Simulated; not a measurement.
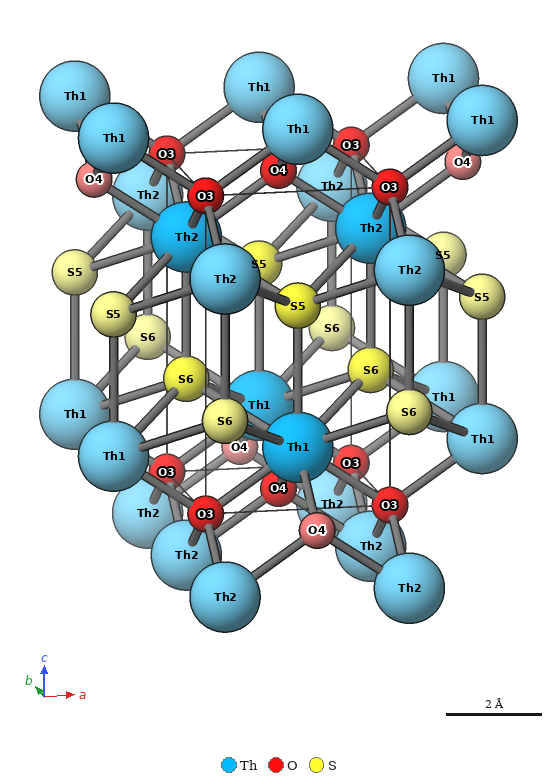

Figure 1. The starting structure (ball-and-stick view of the cell of the calculation, seen slightly off an axis; neighbours outside the cell are drawn fainter; atoms are numbered from 1 in the order of the input).

# Run report: ThSO, geometry relaxation (part 1 of 2)

System: ThSO (P4/nmm, 6 atoms in the cell).
Method: DFT PBE, scalar-relativistic, plane waves, PAW, no spin polarisation.

It belongs to a series of runs on one base structure; here: volume 18.147 Å³/atom. Figures and captions count atoms from 1; the log counts them from 0 in places.

### Input file
```yaml
crystal:
  lattice:
    - [3.9745280317, 0.0, 0.0]
    - [0.0, 3.9745280317, 0.0]
    - [0.0, 0.0, 6.8927543209]
  atoms:
    - { symbol: Th, position: [0.5, 0.0, 0.1954228473] }
    - { symbol: Th, position: [0.0, 0.5, 0.8045771527] }
    - { symbol: O, position: [0.0, 0.0, 0.0] }
    - { symbol: O, position: [0.5, 0.5, 0.0] }
    - { symbol: S, position: [0.5, 0.0, 0.6410646623] }
    - { symbol: S, position: [0.0, 0.5, 0.3589353377] }
basis:
  ecutwfc: 420
  ecutrho_ratio: 4
kpoints:
  mp_grid: { grid: [6, 6, 4] }
hamiltonian:
  xc: pbe
scf:
  occupations: { method: gaussian, width: 0.05 }
output:
  forces: true
  stress: true
  eigenvalues: true
relax:
  f_tol: 0.04
  max_steps: 40
  cell: { stress_tol: 0.4, fix: [volume] }
```

Machine: 4 threads of Arm Neoverse V2, 24 GiB of memory available, shared host.

Command:
```bash
dft run input.yaml --threads 4 --pin off --max-ram 8192MiB --backend cpu --events-out ev --progress --plain --runs-dir out
```

### What the program printed
```
Engine: dft, aarch64-unknown-linux-gnu
Pseudopotentials: kind: paw
Pseudopotential: Th, paw, valence charge 12, recommended cutoff 420 eV (normal), Th.paw
Pseudopotential: O, paw, valence charge 6, recommended cutoff 420 eV (normal), O.paw
Pseudopotential: S, paw, valence charge 6, recommended cutoff 420 eV (normal), S.paw
Functional definition: PBE
  parameter kappa = 0.804
  parameter beta = 0.06672455060314922
  exchange = pbe_x(kappa = kappa, mu = beta*pi^2/3)
  correlation = pbe_c(beta = beta)
Crystal: 6 atoms, lattice volume = 108.884 Å³
Basis set: ecut = 420 eV, 2143 PW (Γ), exchange–correlation on 54×54×96 points (8 copies of the dense FFT grid, shifted against one another)
Bands: 30, of which v1, the nominal top of the filled ones, is band 24 counted from 1 (23 counted from 0)
Symmetry: 16 space group operations
Space group: P4/nmm (ITA 129), of the structure as read, at distance tolerance 4.8e-5 Å
k-points: 30 of 144
Non-local potential: Th, projectors of the file, l = 0: 3, l = 1: 2, l = 2: 2, l = 3: 3
Non-local potential: O, projectors of the file, l = 0: 2, l = 1: 2, l = 2: 1
Non-local potential: S, projectors of the file, l = 0: 2, l = 1: 2, l = 2: 2
PAW form: soft (Blöchl's): semilocal exchange-correlation on the pseudo side does not see the compensation charge
PAW one-centre angular grid: Th, 590 points (default); XC on 64 Gauss nodes
PAW one-centre angular grid: O, 110 points (default); XC on 64 Gauss nodes
PAW one-centre angular grid: S, 110 points (default); XC on 64 Gauss nodes
Initial density: superposition of atomic densities (neutral atoms: chi_scale 0, normalization atom), corrected by the library's trained network
Initial wavefunctions: pseudopotential atomic-orbital guess
Functional: x = pbe(κ = 0.804, μ = 0.2195149727645171), c = pbe(β = 0.06672455060314922)
SCF iter   1: F=—  HF=-29419.534853 eV  |F-HF|=—  |Δ(HF+E_count)|=         —  Δρ=4.47e-3  dr2=7.48e-3  ethr=1.77e-3  ⟨swp⟩=5.4  Hψ=3990  notcnv=0
preconditioner: auto → Resta (q_TF=auto, 2.380 Å⁻¹)  ε∞=5.0  [insulator: Δε(μ)=1.182 eV  Ē_g=11.794 eV  σ=0.050 eV  W_gap=1.00  n_scr=20 (ndim 8)  ℏωp=23.6 eV  f_vac=0.000  D(μ)=0.00/eV (n_scr^D=0)  ε∞_Penn≈5.0]
SCF iter   2: F=—  HF=-29419.541417 eV  |F-HF|=—  |Δ(HF+E_count)|=   6.56e-3  Δρ=2.46e-3  dr2=1.81e-3  ethr=1.56e-5  ⟨swp⟩=2.3  Hψ=1897  notcnv=0  defer=9
SCF iter   3: F=—  HF=-29419.544868 eV  |F-HF|=—  |Δ(HF+E_count)|=   3.45e-3  Δρ=1.05e-3  dr2=9.07e-4  ethr=3.78e-6  ⟨swp⟩=2.0  Hψ=1515  notcnv=0  defer=9
SCF iter   4: F=—  HF=-29419.544816 eV  |F-HF|=—  |Δ(HF+E_count)|=   5.16e-5  Δρ=1.55e-4  dr2=1.21e-5  ethr=1.89e-6  ⟨swp⟩=2.0  Hψ=1350  notcnv=0  defer=9
SCF iter   5: F=—  HF=-29419.544810 eV  |F-HF|=—  |Δ(HF+E_count)|=   5.70e-6  Δρ=3.20e-5  dr2=9.36e-7  ethr=2.51e-8  ⟨swp⟩=2.0  Hψ=1467  notcnv=0  defer=10
SCF iter   6: F=-29419.544811 eV  HF=-29419.544811 eV  |F-HF|=2.10e-8  |Δ(HF+E_count)|=   8.28e-7  Δρ=6.48e-6  dr2=4.42e-8  ethr=2.08e-10  ⟨swp⟩=11.6  Hψ=4673  notcnv=0
SCF 1 converged in 6 iterations: F = -29419.544811 eV  dr2 = 4.42e-8
  greatest PAW one-centre occupation: 0.979 electrons in one spin orbital (limit 2), on the Th atom at site 1 (counted from 0), in its partial waves of l = 0
relax step   1: F+E_penalty+E_count = -29419.54481126 eV  Δ(F+E_penalty+E_count) = +0.000e0 eV  max|allowed force component| = 4.794e-1 eV/Å  Δτ_max = 0.0000 Å  P = -0.873 GPa  Ω = 108.884 Å³  fix = [volume]  reactions: volume -0.873 GPa  (6 SCF iters, dr2 threshold 1.00e-7 eV, accepted)
Basis set: ecut = 420 eV, 2127 PW (Γ), exchange–correlation on 54×54×96 points (8 copies of the dense FFT grid, shifted against one another)
Initial density: handed on by an earlier stage of this run
Initial wavefunctions: those handed on with the density
iter 1 solved again at ethr=1.68e-4 eV; its pass at ethr=3.10e-3 eV (dr2=8.06e-2 eV) is discarded
SCF iter   1: F=—  HF=-29419.534902 eV  |F-HF|=—  |Δ(HF+E_count)|=         —  Δρ=7.45e-3  dr2=8.04e-2  ethr=1.68e-4  ⟨swp⟩=1.3  Hψ=5824  notcnv=0  defer=1
preconditioner: auto → Resta (q_TF=auto, 2.380 Å⁻¹)  ε∞=5.1  [insulator: Δε(μ)=1.085 eV  Ē_g=11.678 eV  σ=0.050 eV  W_gap=1.00  n_scr=20 (ndim 8)  ℏωp=23.6 eV  f_vac=0.000  D(μ)=0.00/eV (n_scr^D=0)  ε∞_Penn≈5.1]
SCF iter   2: F=—  HF=-29419.521121 eV  |F-HF|=—  |Δ(HF+E_count)|=   1.38e-2  Δρ=3.34e-3  dr2=1.18e-2  ethr=1.67e-4  ⟨swp⟩=2.7  Hψ=1431  notcnv=0
SCF iter   3: F=—  HF=-29419.519452 eV  |F-HF|=—  |Δ(HF+E_count)|=   1.67e-3  Δρ=1.93e-3  dr2=3.34e-3  ethr=2.47e-5  ⟨swp⟩=2.3  Hψ=1494  notcnv=0
SCF iter   4: F=—  HF=-29419.519036 eV  |F-HF|=—  |Δ(HF+E_count)|=   4.16e-4  Δρ=4.40e-4  dr2=1.75e-4  ethr=6.96e-6  ⟨swp⟩=2.0  Hψ=1356  notcnv=0
SCF iter   5: F=—  HF=-29419.518954 eV  |F-HF|=—  |Δ(HF+E_count)|=   8.14e-5  Δρ=7.82e-5  dr2=9.47e-6  ethr=3.64e-7  ⟨swp⟩=2.3  Hψ=1569  notcnv=0
SCF iter   6: F=—  HF=-29419.518957 eV  |F-HF|=—  |Δ(HF+E_count)|=   2.47e-6  Δρ=2.15e-5  dr2=6.53e-7  ethr=1.97e-8  ⟨swp⟩=3.0  Hψ=1594  notcnv=0
SCF iter   7: F=-29419.518957 eV  HF=-29419.518957 eV  |F-HF|=1.06e-8  |Δ(HF+E_count)|=   2.27e-7  Δρ=3.66e-6  dr2=1.42e-8  ethr=1.25e-9  ⟨swp⟩=8.6  Hψ=4426  notcnv=0
the search or the solves at the SCF's close seem to have found levels that the self-consistency loop had missed (the run counts 1). By its estimate they hold under 1e-12 electrons; where the run keeps them, the occupations were computed again with them
SCF 2 converged in 7 iterations: F = -29419.518957 eV  dr2 = 1.42e-8
relax step   2: F+E_penalty+E_count = -29419.51895718 eV  Δ(F+E_penalty+E_count) = +2.585e-2 eV  max|allowed force component| = 9.877e-1 eV/Å  Δτ_max = 0.0687 Å  P = -2.804 GPa  Ω = 108.884 Å³  fix = [volume]  (7 SCF iters, dr2 threshold 6.00e-7 eV, rejected (line search))
iter 1 solved again at ethr=4.62e-5 eV; its pass at ethr=3.10e-3 eV (dr2=2.22e-2 eV) is discarded
SCF iter   1: F=—  HF=-29419.565618 eV  |F-HF|=—  |Δ(HF+E_count)|=         —  Δρ=4.50e-3  dr2=2.30e-2  ethr=4.62e-5  ⟨swp⟩=2.0  Hψ=5258  notcnv=0  defer=1
preconditioner: auto → Resta (q_TF=auto, 2.380 Å⁻¹)  ε∞=5.0  [insulator: Δε(μ)=1.162 eV  Ē_g=11.760 eV  σ=0.050 eV  W_gap=1.00  n_scr=20 (ndim 8)  ℏωp=23.6 eV  f_vac=0.000  D(μ)=0.00/eV (n_scr^D=0)  ε∞_Penn≈5.0]
SCF iter   2: F=—  HF=-29419.562171 eV  |F-HF|=—  |Δ(HF+E_count)|=   3.45e-3  Δρ=1.98e-3  dr2=3.07e-3  ethr=4.62e-5  ⟨swp⟩=2.1  Hψ=1302  notcnv=0
SCF iter   3: F=—  HF=-29419.561874 eV  |F-HF|=—  |Δ(HF+E_count)|=   2.97e-4  Δρ=1.05e-3  dr2=8.20e-4  ethr=6.39e-6  ⟨swp⟩=2.1  Hψ=1369  notcnv=0
SCF iter   4: F=—  HF=-29419.561828 eV  |F-HF|=—  |Δ(HF+E_count)|=   4.60e-5  Δρ=2.33e-4  dr2=4.79e-5  ethr=1.71e-6  ⟨swp⟩=2.1  Hψ=1320  notcnv=0
SCF iter   5: F=—  HF=-29419.561737 eV  |F-HF|=—  |Δ(HF+E_count)|=   9.04e-5  Δρ=4.79e-5  dr2=3.92e-6  ethr=9.97e-8  ⟨swp⟩=2.8  Hψ=1611  notcnv=0
SCF iter   6: F=—  HF=-29419.561733 eV  |F-HF|=—  |Δ(HF+E_count)|=   3.93e-6  Δρ=1.26e-5  dr2=2.32e-7  ethr=8.17e-9  ⟨swp⟩=3.0  Hψ=1620  notcnv=0
SCF iter   7: F=—  HF=-29419.561734 eV  |F-HF|=—  |Δ(HF+E_count)|=   9.00e-8  Δρ=2.17e-6  dr2=4.79e-9  ethr=4.83e-10  ⟨swp⟩=2.0  Hψ=1466  notcnv=0
SCF iter   8: F=-29419.561734 eV  HF=-29419.561734 eV  |F-HF|=1.53e-10  |Δ(HF+E_count)|=   5.38e-9  Δρ=3.80e-7  dr2=1.44e-10  ethr=8.00e-12  ⟨swp⟩=8.7  Hψ=4314  notcnv=0
SCF 3 converged in 8 iterations: F = -29419.561734 eV  dr2 = 1.44e-10
relax step   3: F+E_penalty+E_count = -29419.56173354 eV  Δ(F+E_penalty+E_count) = -1.692e-2 eV  max|allowed force component| = 3.905e-2 eV/Å  Δτ_max = 0.0232 Å  P = -1.742 GPa  Ω = 108.884 Å³  energy of the carried Pulay correction = +9.933e-17 eV  fix = [volume]  reactions: volume -1.742 GPa  (8 SCF iters, accepted)
Initial wavefunctions: pseudopotential atomic-orbital guess (no wavefunctions were taken with the density)
iter 1 solved again at ethr=9.35e-9 eV; its pass at ethr=3.10e-3 eV (dr2=4.49e-6 eV) is discarded
SCF iter   1: F=—  HF=-29419.561937 eV  |F-HF|=—  |Δ(HF+E_count)|=         —  Δρ=3.86e-5  dr2=1.86e-7  ethr=9.35e-9  ⟨swp⟩=5.3  Hψ=7692  notcnv=0
preconditioner: auto → Resta (q_TF=auto, 2.380 Å⁻¹)  ε∞=5.0  [insulator: Δε(μ)=1.160 eV  Ē_g=11.757 eV  σ=0.050 eV  W_gap=1.00  n_scr=20 (ndim 8)  ℏωp=23.6 eV  f_vac=0.000  D(μ)=0.00/eV (n_scr^D=0)  ε∞_Penn≈5.0]
SCF iter   2: F=—  HF=-29419.561829 eV  |F-HF|=—  |Δ(HF+E_count)|=   1.09e-4  Δρ=1.96e-5  dr2=4.70e-8  ethr=3.88e-10  ⟨swp⟩=2.3  Hψ=1439  notcnv=0
SCF iter   3: F=—  HF=-29419.561829 eV  |F-HF|=—  |Δ(HF+E_count)|=   2.62e-7  Δρ=2.42e-6  dr2=4.75e-9  ethr=9.79e-11  ⟨swp⟩=2.0  Hψ=1546  notcnv=0
SCF iter   4: F=-29419.561829 eV  HF=-29419.561829 eV  |F-HF|=2.33e-10  |Δ(HF+E_count)|=  4.11e-10  Δρ=5.57e-7  dr2=1.22e-10  ethr=8.00e-12  ⟨swp⟩=6.0  Hψ=3220  notcnv=0
SCF 4 converged in 4 iterations: F = -29419.561829 eV  dr2 = 1.22e-10
relax step   4: F+E_penalty+E_count = -29419.56182895 eV  Δ(F+E_penalty+E_count) = -9.542e-5 eV  max|allowed force component| = 3.911e-2 eV/Å  Δτ_max = 0.0000 Å  P = -1.742 GPa  Ω = 108.884 Å³  fix = [volume]  reactions: volume -1.742 GPa  stress off target by 1.05e-1 GPa on what of the cell is left free  SCF on the basis re-selected at this cell (its energy is not comparable with the rows above)  (4 SCF iters)
```

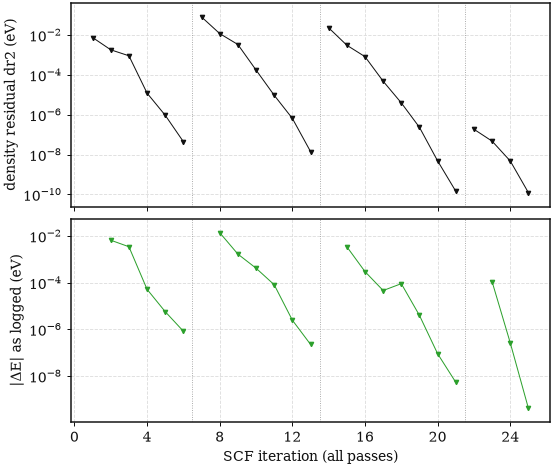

Figure 2. Convergence of the self-consistent field: density residual dr2 and size of the energy change against the SCF iteration. The dotted lines part the SCF passes of the relaxation: geometry steps, rejected trials and re-solves on a re-selected basis. The passes take 6, 7, 8 and 4 iterations.

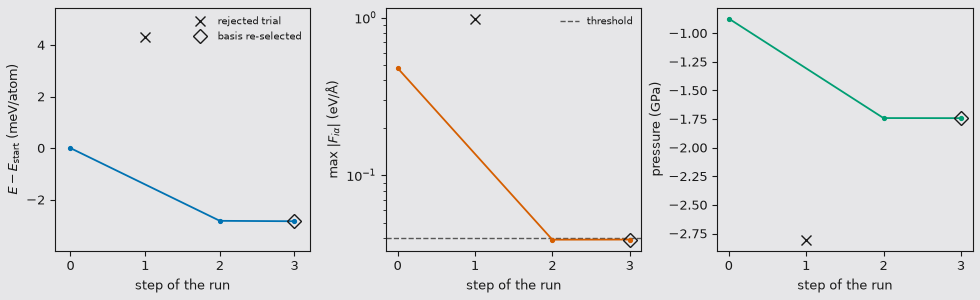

Figure 3. Progress of the relaxation, step by step (the first geometry is step 0 here and step 1 in the log).

The PBE fixed-volume relaxation behind this (6 atoms in its input) took 6.9 s of wall time on 4 threads of Arm Neoverse V2. The machine was shared with other jobs. The program was a development build.
